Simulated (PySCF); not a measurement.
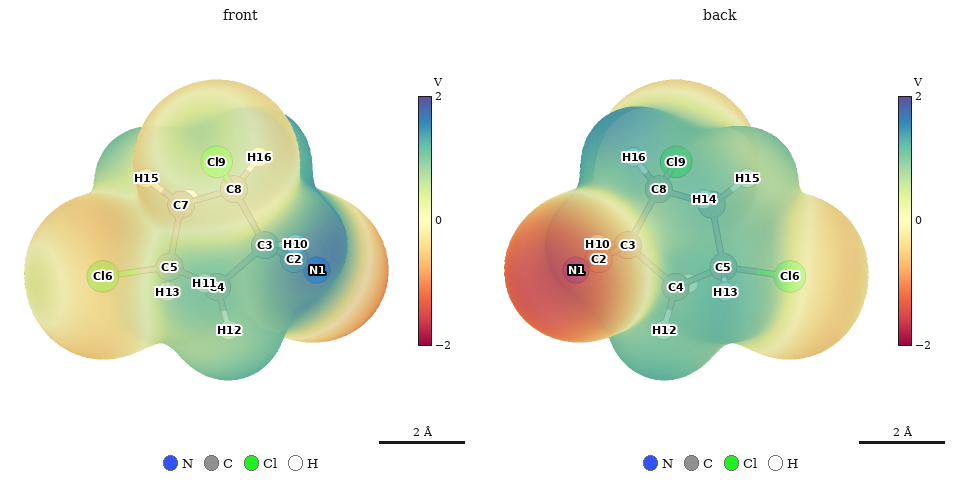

*C$_{6}$H$_{7}$Cl$_{2}$N. The electrostatic potential painted on the density surface at 0.002 e/bohr³, seen from the front and from behind; the colour scale runs from red (negative) to blue (positive).*

Geometry: GFN2-xTB.

Method: PySCF, CAM-B3LYP/def2-SVPD, SCF density, gas phase.

```yaml
atoms:
  - { symbol: N, position_ang: [2.6992, 0.9931, -1.0339] }
  - { symbol: C, position_ang: [1.8310, 0.8720, -0.3011] }
  - { symbol: C, position_ang: [0.7277, 0.7076, 0.6167] }
  - { symbol: C, position_ang: [0.4738, -0.7792, 0.9041] }
  - { symbol: C, position_ang: [-0.3126, -1.2705, -0.3153] }
  - { symbol: Cl, position_ang: [-1.5413, -2.4746, 0.1707] }
  - { symbol: C, position_ang: [-0.9564, -0.0247, -0.9504] }
  - { symbol: C, position_ang: [-0.5747, 1.1556, -0.0592] }
  - { symbol: Cl, position_ang: [-1.8181, 1.4416, 1.1996] }
  - { symbol: H, position_ang: [0.9411, 1.2769, 1.5250] }
  - { symbol: H, position_ang: [-0.1419, -0.8631, 1.8000] }
  - { symbol: H, position_ang: [1.3943, -1.3405, 1.0554] }
  - { symbol: H, position_ang: [0.3339, -1.7826, -1.0294] }
  - { symbol: H, position_ang: [-0.5509, 0.1347, -1.9507] }
  - { symbol: H, position_ang: [-2.0367, -0.1295, -1.0339] }
  - { symbol: H, position_ang: [-0.4760, 2.0922, -0.6091] }
```

Describe the electrostatic potential map.

The most negative region (about −1.6 V) lies over N1, the most positive (about +1.5 V) over H10. Cl6 shows a σ-hole: about +0.4 V at the tip opposite its bond, against about −0.4 V on its flanks. Cl9 shows a σ-hole: about +0.6 V at the tip opposite its bond, against about −0.1 V on its flanks. N1 is a likely acceptor of a hydrogen bond.

How polar is the molecule by this calculation?

Its dipole moment is 0.89 D.

Run time: the TDDFT CAM-B3LYP/def2-SVPD run behind this (16 atoms in its input) took 2.3 min (wall time) on one thread of Intel Xeon at 2.7 GHz, with a peak memory of 1.1 GiB. The host was shared, so the time is rough.
